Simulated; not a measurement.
PtTe2: single-point calculation

System: PtTe2 (slab, 6 atoms in the cell).
Method: DFT PBE+D3(BJ), scalar-relativistic, plane waves, PAW, PAW set soft_1, no spin polarisation.

Figures and captions count atoms from 1; the log counts them from 0 in places.

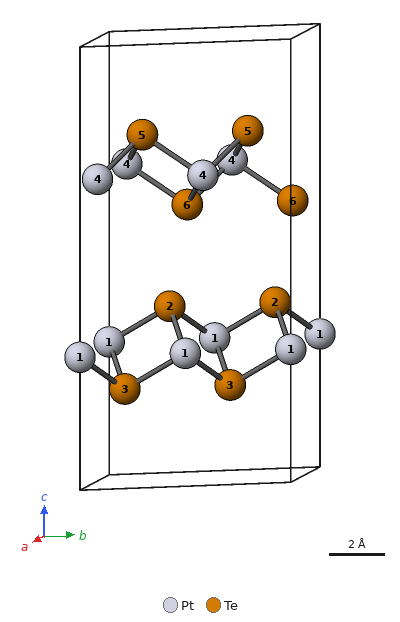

Fig. 1: The structure (ball-and-stick view of the 1 × 2 repeat of the cell, with the vacuum cut short, seen slightly off an axis; atoms are numbered from 1 in the order of the input). An atom can appear more than once, as a periodic image. Near neighbours in the periodic cell (some may lie outside the picture): Pt has 6 Te at 2.69 Å; Te has 3 Pt at 2.69 Å.

Key numbers:

| quantity | value |
| --- | --- |
| outcome | converged |
| electrons treated | 100 |
| free energy | −52974.1178 eV |
| work function, top face | 4.34 eV |
| work function, bottom face | 4.34 eV |
| Fermi energy | 4.041 eV |
| gap on the k-point mesh | 0.28 eV |
| work function (upper face) | 4.34 eV |
| largest force (length of the vector) | 0.087 eV/Å |
| hardware | 1 thread of Arm Neoverse V1, 24 GiB of memory available, shared host |
| wall time | 97 s |
| peak memory | 0.79 GiB |

Remarks:

Spin–orbit coupling is left out, which matters for Pt.

Input:
```yaml
crystal:
  lattice:
    - [3.9737191015, 0.0, 0.0]
    - [-1.9868595508, 3.4413416894, 0.0]
    - [0.0, 0.0, 23.1325104256]
  atoms:
    - { symbol: Pt, position: [0.0, 0.0, 0.2554036504] }
    - { symbol: Te, position: [0.3333333333, 0.6666666667, 0.3162758852] }
    - { symbol: Te, position: [0.6666666667, 0.3333333333, 0.1945314156] }
    - { symbol: Pt, position: [1.0, 1.1666666667, 0.538393049] }
    - { symbol: Te, position: [0.6666666667, 0.5, 0.5992652838] }
    - { symbol: Te, position: [0.3333333333, 0.8333333333, 0.4775208142] }
basis:
  ecutwfc: 420
kpoints:
  mp_grid: { grid: [9, 9, 1] }
hamiltonian:
  xc: pbe
  pseudopotentials: { kind: paw, paw: { folder: soft_1 } }
  dispersion: d3bj
scf:
  occupations: { method: gaussian, width: 0.05 }
output:
  forces: true
  eigenvalues: true
efield:
  axis: 3
  dipole_correction: true
  ramp_width: 0.04
```

Launched with:
```bash
dft run input.yaml --threads 1 --pin off --max-ram 3072MiB --backend cpu --events-out ev --progress --plain --runs-dir out
```

Log:
```
Engine: dft, aarch64-unknown-linux-gnu
Pseudopotentials: kind: paw
Pseudopotential: Pt, paw, valence charge 18, recommended cutoff 420 eV (normal), [file]
Pseudopotential: Te, paw, valence charge 16, recommended cutoff 420 eV (normal), [file]
Functional definition: PBE
  parameter kappa = 0.804
  parameter beta = 0.06672455060314922
  exchange = pbe_x(kappa = kappa, mu = beta*pi^2/3)
  correlation = pbe_c(beta = beta)
Crystal: 6 atoms, lattice volume = 316.335 Å³
Basis set: ecut = 420 eV, 6269 PW (Γ), exchange–correlation on 54×54×320 points (8 copies of the dense FFT grid, shifted against one another)
Bands: 60, of which v1, the nominal top of the filled ones, is band 50 counted from 1 (49 counted from 0)
Symmetry: 1 space group operations
k-points: 41 of 81 (time reversal used)
Non-local potential: Pt, projectors of the file, l = 0: 3, l = 1: 2, l = 2: 2, l = 3: 1
Non-local potential: Te, projectors of the file, l = 0: 2, l = 1: 2, l = 2: 2, l = 3: 1
PAW form: soft (Blöchl's): semilocal exchange-correlation on the pseudo side does not see the compensation charge
PAW one-centre angular grid: Pt, 590 points (default); XC on 64 Gauss nodes
PAW one-centre angular grid: Te, 590 points (default); XC on 64 Gauss nodes
Initial density: superposition of atomic densities (neutral atoms: chi_scale 0, normalization atom)
Initial wavefunctions: pseudopotential atomic-orbital guess
Functional: x = pbe(κ = 0.804, μ = 0.2195149727645171), c = pbe(β = 0.06672455060314922)
SCF iter   1: F=—  HF=-52974.984533 eV  |F-HF|=—  |Δ(HF+E_count)|=         —  Δρ=3.98e-2  dr2=4.65e0  ethr=3.10e-3  p=0.000 e·Å  D=9.40e-8 V/Å  ΔV_dip=-0.00 eV  dr2_dipole=1.39e-7  V_vac-E_F(+/−)=4.50/4.50 eV  ⟨swp⟩=10.4  Hψ=10955  notcnv=0  defer=15
efield: sawtooth ramp at fractional position 0.8769 (placed from the atoms, in the widest stretch of the axis that holds none; the zero of the levels goes with the place), width 0.0400; the density the first Hamiltonian is built on has a dipole p = 0.000 e·Å; the dipole correction subtracts the counter field D = 9.40e-8 V/Å, which shifts the + side's vacuum level by -0.00 eV against the − side's; the planar-averaged density in the ramp window peaks in size at 5.9e-6 e/Å³
preconditioner: auto → Resta (q_TF=auto, 2.252 Å⁻¹)  ε∞=3.7  [insulator: Δε(μ)=0.580 eV  Ē_g=8.413 eV  σ=0.050 eV  W_gap=1.00  n_scr=70 (ndim 8)  ℏωp=13.8 eV  f_vac=0.464  D(μ)=0.00/eV (n_scr^D=0)  ε∞_Penn≈3.7  vacuum switching on, ρ_ref=5.1e-3 e/Å³]
SCF iter   2: F=—  HF=-52974.376156 eV  |F-HF|=—  |Δ(HF+E_count)|=   6.08e-1  Δρ=1.59e-2  dr2=1.58e0  ethr=3.10e-3  p=0.000 e·Å  D=5.52e-5 V/Å  ΔV_dip=-0.00 eV  dr2_dipole=9.50e-7  V_vac-E_F(+/−)=4.78/4.78 eV  ⟨swp⟩=3.0  Hψ=5181  notcnv=0  defer=216
preconditioner: auto → LDOS  [insulator: Δε(μ)=0.158 eV  Ē_g=8.672 eV  σ=0.050 eV  W_gap=0.97  n_scr=70 (ndim 8)  ℏωp=13.8 eV  f_vac=0.467  D(μ)=0.30/eV (n_scr^D=2)  ε∞_Penn≈3.6  β→1.0]
SCF iter   3: F=—  HF=-52974.130372 eV  |F-HF|=—  |Δ(HF+E_count)|=   2.46e-1  Δρ=5.60e-3  dr2=1.05e-1  ethr=1.58e-3  p=-0.000 e·Å  D=-1.04e-4 V/Å  ΔV_dip=0.00 eV  dr2_dipole=1.37e-6  V_vac-E_F(+/−)=4.29/4.29 eV  ⟨swp⟩=3.0  Hψ=3439  notcnv=0  defer=197
SCF iter   4: F=—  HF=-52974.126915 eV  |F-HF|=—  |Δ(HF+E_count)|=   3.46e-3  Δρ=2.36e-3  dr2=4.08e-2  ethr=1.05e-4  p=0.000 e·Å  D=7.83e-5 V/Å  ΔV_dip=-0.00 eV  dr2_dipole=1.04e-6  V_vac-E_F(+/−)=4.42/4.42 eV  ⟨swp⟩=3.0  Hψ=4413  notcnv=0  defer=189
SCF iter   5: F=—  HF=-52974.117729 eV  |F-HF|=—  |Δ(HF+E_count)|=   9.19e-3  Δρ=3.98e-4  dr2=2.21e-3  ethr=4.08e-5  p=-0.000 e·Å  D=-5.94e-5 V/Å  ΔV_dip=0.00 eV  dr2_dipole=5.98e-7  V_vac-E_F(+/−)=4.33/4.33 eV  ⟨swp⟩=3.0  Hψ=4680  notcnv=0  defer=189
SCF iter   6: F=—  HF=-52974.117756 eV  |F-HF|=—  |Δ(HF+E_count)|=   2.64e-5  Δρ=1.85e-4  dr2=6.89e-4  ethr=2.21e-6  p=0.000 e·Å  D=4.63e-6 V/Å  ΔV_dip=-0.00 eV  dr2_dipole=3.88e-8  V_vac-E_F(+/−)=4.34/4.34 eV  ⟨swp⟩=2.0  Hψ=2812  notcnv=0  defer=189
SCF iter   7: F=—  HF=-52974.117756 eV  |F-HF|=—  |Δ(HF+E_count)|=   1.64e-8  Δρ=8.73e-5  dr2=1.10e-4  ethr=6.89e-7  p=0.000 e·Å  D=2.21e-6 V/Å  ΔV_dip=-0.00 eV  dr2_dipole=1.61e-9  V_vac-E_F(+/−)=4.34/4.34 eV  ⟨swp⟩=1.6  Hψ=2353  notcnv=0  defer=189
SCF iter   8: F=—  HF=-52974.117749 eV  |F-HF|=—  |Δ(HF+E_count)|=   7.15e-6  Δρ=2.51e-5  dr2=7.71e-6  ethr=1.10e-7  p=-0.000 e·Å  D=-7.02e-6 V/Å  ΔV_dip=0.00 eV  dr2_dipole=1.45e-9  V_vac-E_F(+/−)=4.34/4.34 eV  ⟨swp⟩=2.0  Hψ=3010  notcnv=0  defer=189
SCF iter   9: F=—  HF=-52974.117806 eV  |F-HF|=—  |Δ(HF+E_count)|=   5.77e-5  Δρ=5.15e-6  dr2=2.99e-7  ethr=7.71e-9  p=0.000 e·Å  D=3.33e-6 V/Å  ΔV_dip=-0.00 eV  dr2_dipole=7.75e-10  V_vac-E_F(+/−)=4.34/4.34 eV  ⟨swp⟩=1.9  Hψ=2790  notcnv=0  defer=189
SCF iter  10: F=-52974.117807 eV  HF=-52974.117807 eV  |F-HF|=1.30e-8  |Δ(HF+E_count)|=   3.96e-8  Δρ=1.66e-6  dr2=1.78e-8  ethr=1.00e-10  p=-0.000 e·Å  D=-5.27e-6 V/Å  ΔV_dip=0.00 eV  dr2_dipole=4.10e-9  V_vac-E_F(+/−)=4.34/4.34 eV  ⟨swp⟩=16.0  Hψ=12806  notcnv=0
SCF 1 converged in 10 iterations: F = -52974.117807 eV  dr2 = 1.78e-8
  greatest PAW one-centre occupation: 1.000 electrons in one spin orbital (limit 2), on the Pt atom at site 0 (counted from 0), in its partial waves of l = 0
```

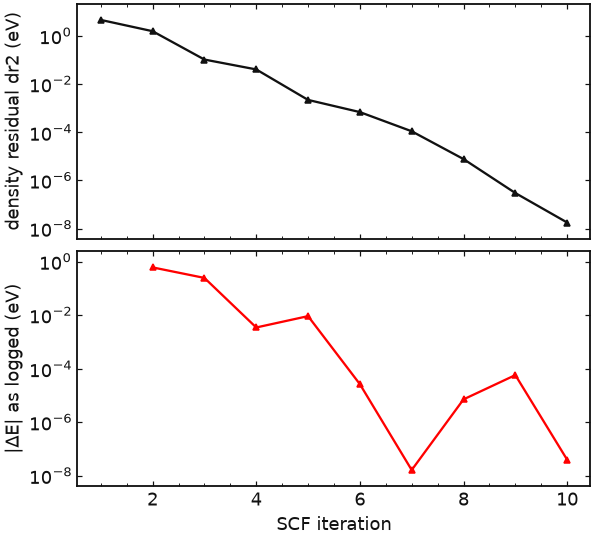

Fig. 2: Convergence of the self-consistent field: density residual dr2 and size of the energy change against the SCF iteration. The residual falls at every step.

```
SCF converged after 10 iterations
Free energy (F): -52974.117807 eV
Harris-Foulkes:  -52974.117807 eV  (|F-HF|=1.30e-8)
Internal energy: -52974.117805 eV  (E = F + TS)
E sigma→0 (E₀):  -52974.117806 eV
Entropy (-TS):   -0.000001 eV (-0.000 meV/atom)
Fermi energy:    4.040936 eV
Dipole field:    D = 0.000063 V/Å  (p = 0.000111 e·Å, saw-weighted, corrected)
Work function:   Φ+ = 4.3364 eV   Φ− = 4.3379 eV
Levels:          The Fermi level and band energies are counted from a zero that moves with the ramp; work functions are not
--- Per-component energies (eV) ---
  E_band       = -2351.910461
  E_kinetic    = 1883.042228
  E_local      = -71371.476531  (includes V_loc(G=0)·N_el)
  E_nonlocal   = 668.908997
  E_hartree    = 34818.596838
  E_xc         = -954.891038
  E_vxc        = -950.856366  (∫ρ·V_xc dr)
  E_paw        = -37652.385378  (= ΣΔE_a)
  E_vpaw       = -2218.718162  (= ΣTr[D̂ρ^β])
  E_aug_tail   = 0.002506  (compensation charges beyond the density's cutoff)
  E_efield     = 0.000000  (sawtooth field / dipole correction)
  E_vefield    = 0.000000  (∫n·V_field dr)
  E_ewald      = 19636.472470
  E_disp       = -2.387898  (pairwise vdW)
  E_smearing   = -0.000001  (= −TS)
  E_closure    = -0.000000  (closes the sum)
  Σ components = -52974.117807   (vs F -52974.117807, Δ=0.00e0)
--- Forces (eV/Å), atoms counted from 1 ---
  atom   1  Pt    -0.00894800     0.02274180     0.04825625
  atom   2  Te     0.03674317    -0.06280751    -0.04796892
  atom   3  Te     0.00998829    -0.02537683    -0.01165142
  atom   4  Pt     0.01522032    -0.01911933    -0.04825423
  atom   5  Te    -0.01698208     0.02133732     0.01165013
  atom   6  Te    -0.03602145     0.06322488     0.04795703
  max |Σ_I F_I| component: 1.12e-5 eV/Å
--- Band table (eV; the first three rows and the last of 41) ---
  k-point 0: bands = ["-95.2251", "-95.2250", "-49.3847", "-49.3847", "-49.3805", "-49.3805", "-49.3450", "-49.3449", "-33.2692", "-33.2692", "-33.2673", "-33.2673", "-33.2492", "-33.2490", "-33.2488", "-33.2487", "-33.2483", "-33.2481", "-33.2465", "-33.2461", "-33.2400", "-33.2373", "-33.2164", "-33.2163", "-33.2148", "-33.2147", "-33.2041", "-33.2040", "-9.3030", "-9.2333", "-7.4113", "-7.2427", "-1.7823", "-1.4401", "-1.4393", "-1.4329", "-1.4319", "-1.3780", "0.2819", "0.2821", "0.2837", "0.2839", "1.3940", "1.8011", "2.5089", "3.5475", "3.6427", "3.6832", "3.7154", "3.7320", "5.9691", "5.9937", "6.0721", "6.1025", "7.4922", "7.6986", "7.8775", "8.2838", "8.4714", "9.3468"]
  k-point 1: bands = ["-95.2251", "-95.2250", "-49.3852", "-49.3848", "-49.3809", "-49.3807", "-49.3450", "-49.3449", "-33.2692", "-33.2688", "-33.2672", "-33.2668", "-33.2496", "-33.2493", "-33.2489", "-33.2485", "-33.2478", "-33.2476", "-33.2463", "-33.2458", "-33.2397", "-33.2370", "-33.2165", "-33.2164", "-33.2150", "-33.2147", "-33.2038", "-33.2037", "-9.1681", "-9.0971", "-7.3970", "-7.2369", "-1.6864", "-1.4740", "-1.4692", "-1.3763", "-1.3683", "-1.2533", "0.1580", "0.1632", "0.2235", "0.2264", "1.2428", "1.5425", "2.6350", "3.2021", "3.2616", "3.5295", "3.6109", "3.8552", "5.1133", "5.2726", "5.7821", "5.9085", "7.8054", "8.0107", "8.4805", "8.7321", "8.8319", "9.3584"]
  k-point 2: bands = ["-95.2251", "-95.2250", "-49.3863", "-49.3852", "-49.3819", "-49.3810", "-49.3449", "-49.3448", "-33.2692", "-33.2679", "-33.2669", "-33.2656", "-33.2501", "-33.2495", "-33.2489", "-33.2479", "-33.2474", "-33.2466", "-33.2459", "-33.2450", "-33.2391", "-33.2364", "-33.2170", "-33.2165", "-33.2155", "-33.2148", "-33.2030", "-33.2030", "-8.7871", "-8.7124", "-7.3674", "-7.2295", "-1.6429", "-1.4963", "-1.2795", "-1.2275", "-1.2175", "-0.9707", "-0.3572", "-0.3224", "0.1427", "0.1486", "0.8695", "1.0190", "2.3498", "2.6797", "2.9497", "3.0877", "3.1630", "3.5925", "4.2360", "4.7710", "5.5775", "5.7236", "7.7004", "7.9656", "8.3304", "8.5240", "9.5429", "9.6478"]
  k-point 40: bands = ["-95.2250", "-95.2250", "-49.3874", "-49.3870", "-49.3828", "-49.3822", "-49.3447", "-49.3447", "-33.2686", "-33.2682", "-33.2648", "-33.2644", "-33.2501", "-33.2492", "-33.2484", "-33.2479", "-33.2469", "-33.2465", "-33.2445", "-33.2444", "-33.2380", "-33.2354", "-33.2172", "-33.2169", "-33.2153", "-33.2151", "-33.2019", "-33.2017", "-7.9147", "-7.8235", "-7.3663", "-7.2665", "-2.1570", "-2.0738", "-1.2762", "-1.2069", "-0.9233", "-0.7824", "-0.4138", "-0.2142", "0.0899", "0.1570", "0.7390", "0.7758", "1.1162", "1.2931", "1.6996", "1.9881", "2.3667", "2.7665", "4.6611", "5.0456", "5.2375", "5.6314", "7.0799", "7.6556", "9.0648", "9.4704", "9.6277", "9.9179"]
```

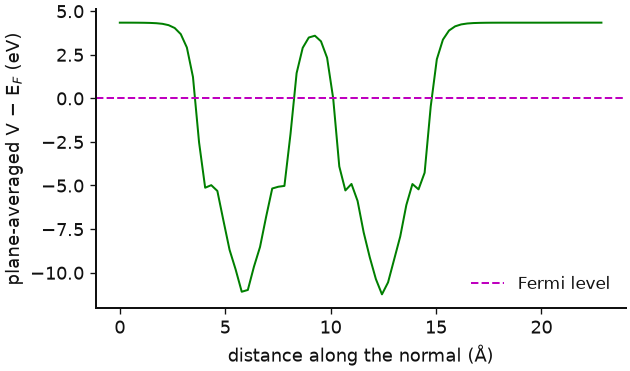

Fig. 3: Plane average of the electrostatic potential energy of an electron across the cell, from the Fermi level. The vacuum level lies 4.34 eV above the Fermi level.

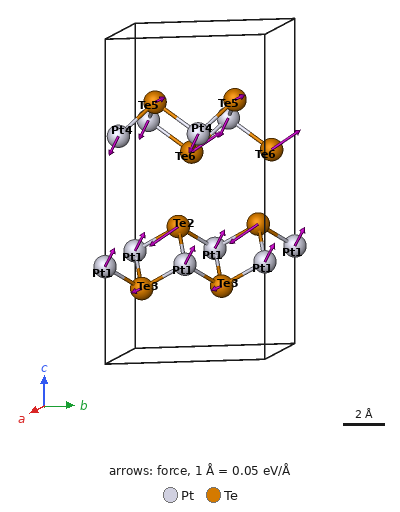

Fig. 4: Forces on the atoms as pink arrows (ball-and-stick view of the 1 × 2 repeat of the cell, with the vacuum cut short, seen slightly off an axis; atoms are numbered from 1 in the order of the input). The largest act on Te2, Te6 (0.09 eV/Å); Pt1, Pt4 (0.05 eV/Å); Te3, Te5 (0.03 eV/Å). The geometry is not a stationary point of this energy.
